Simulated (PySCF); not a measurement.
## Electronic structure of C3H11OSi3 (doublet) in real space

```
atom    x (Å)    y (Å)    z (Å)
  Si  -1.8032   2.3145   0.7838
   O  -1.1986   0.8399   1.0249
  Si  -0.2182  -0.4613   0.9335
  Si  -1.4295  -2.0207  -0.2972
   C   1.3904  -0.0075   0.1912
   C   1.9344   0.4966  -1.0841
   C   2.5410  -0.7035  -0.4116
   H  -3.2495   2.1146   0.6998
   H  -1.4184   3.1356   1.9290
   H  -1.2568   2.8443  -0.4650
   H   0.0059  -0.8238   2.3399
   H  -0.6127  -3.2282  -0.4742
   H  -2.6875  -2.4511   0.3242
   H  -1.7757  -1.5539  -1.6459
   H   1.3655   0.3630  -1.9968
   H   2.4939   1.4237  -1.0717
   H   2.3985  -1.6866  -0.8458
   H   3.5117  -0.5892   0.0543
```

Geometry: GFN2-xTB.

Computed with UKS B3LYP, pcH-1 on C H O Si, non-relativistic, mean-field spin-orbit, GIAO in PySCF.

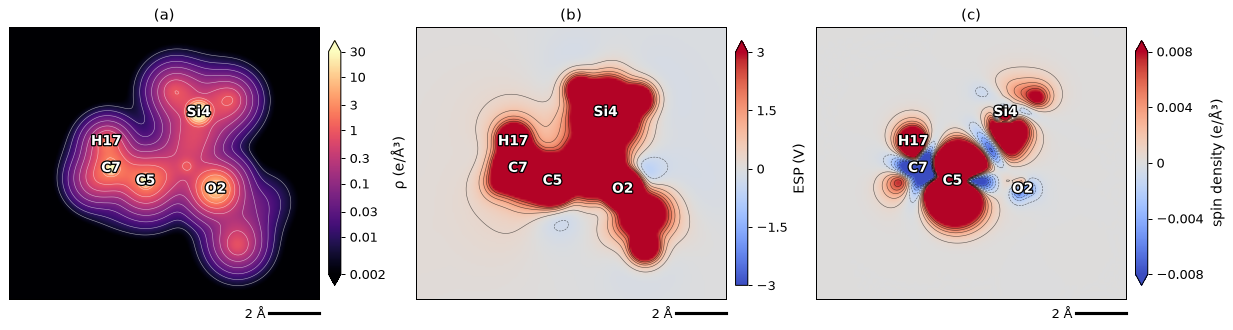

Figure 1. (a) total electron density; (b) molecular electrostatic potential; (c) spin density (α minus β) on the plane of atoms C5, C7 and H17.

### What do the fields say about this system?

The section cuts through O, Si, C and H sites. C–C (1.47 Å): ρ is about 1.7 e/Å³ halfway. C–H (1.08 Å): ρ is about 2 e/Å³ halfway. The unpaired spin (1 electron) lies mostly on C5 (about 0.6) and Si3 (about 0.1), in electrons by Hirshfeld's partition. In this plane, outside the dense part of the molecule, the potential is most negative (−0.6 V) near O2.

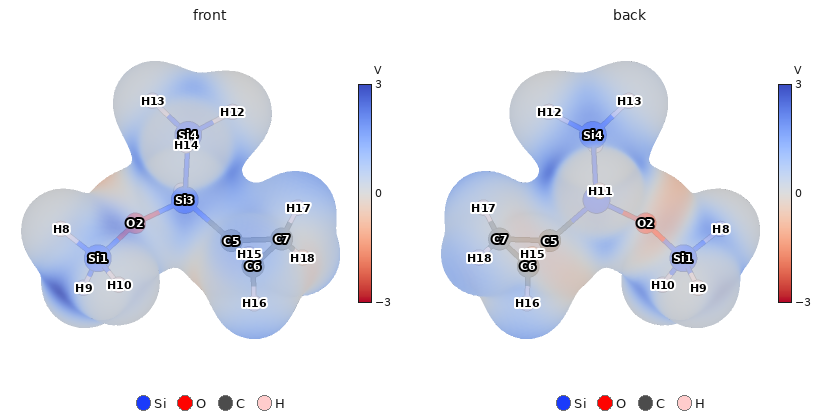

Figure 2. The electrostatic potential painted on the density surface at 0.004 e/bohr³, seen from the front and from behind; the colour scale runs from red (negative) to blue (positive).

### Which sites attract a positive test charge, and which a negative one?

A positive charge is drawn to the negative regions and a negative charge to the positive ones. The most negative region (about −0.7 V) lies over O2, the most positive (about +2.3 V) over Si1.

The PySCF run behind this (18 atoms in its input) took 2.1 min of wall time on one thread of Arm Neoverse V1, with a peak memory of 1.1 GiB. The host was shared with other jobs, which can slow a run.
